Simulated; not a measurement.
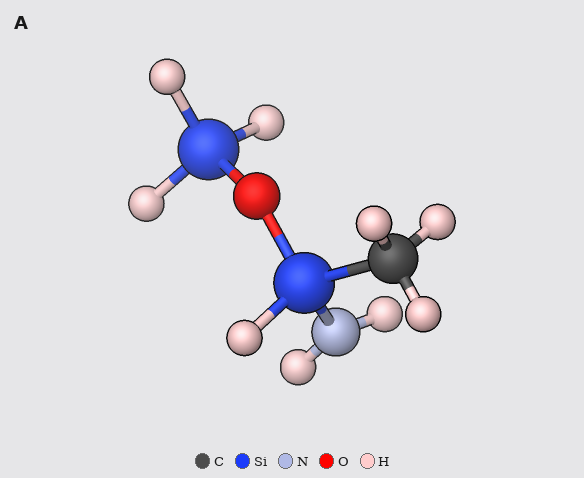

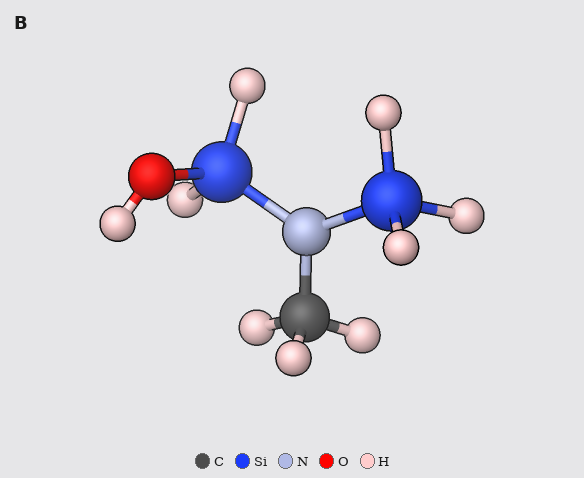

2 stationary structures of one formula. Geometries: PBE0-D4/def2-TZVP. Electronic energies: CCSD(T)/CBS (MP2 limit from def2-TZVPP and def2-QZVPP plus CCSD(T) − MP2), without zero-point energy. No frequency run is at hand to confirm each as a minimum. Each is one conformer, not always the lowest.

> Which structure is the most stable?

A is lowest; B lies 34.3 kcal/mol above it. A is `C[Si@H](N)O[SiH3]`, B is `CN([SiH3])[SiH2]O`.

Give E(B) − E(A) in kcal/mol at these levels too: PBE-D4/def2-TZVPP; r2SCAN-D4/def2-TZVPP; PBE0-D4/def2-TZVPP; RHF-CCSD(T) (frozen core)/def2-TZVPP; PBE0-D4/def2-TZVP; ωB97X-V/def2-TZVPP; CCSD(T)/CBS (MP2 limit from def2-TZVPP and def2-QZVPP plus CCSD(T) − MP2); ωB97M-V/def2-TZVPP.

```tsv
level	E(B) − E(A) (kcal/mol)
PBE-D4/def2-TZVPP	+32.1
r2SCAN-D4/def2-TZVPP	+35.4
PBE0-D4/def2-TZVPP	+33.4
RHF-CCSD(T) (frozen core)/def2-TZVPP	+33.5
PBE0-D4/def2-TZVP	+33.4
ωB97X-V/def2-TZVPP	+33.7
CCSD(T)/CBS (MP2 limit from def2-TZVPP and def2-QZVPP plus CCSD(T) − MP2)	+34.3
ωB97M-V/def2-TZVPP	+34.5
```

Time and hardware: 14 of the runs behind this (inputs of 14 atoms) needed 2 s to 1.9 min of wall time each (median 8.3 s), on one NVIDIA H100 GPU, with 2 threads of AMD EPYC 7R13. The hosts and some GPUs were shared, and the program was a development build.
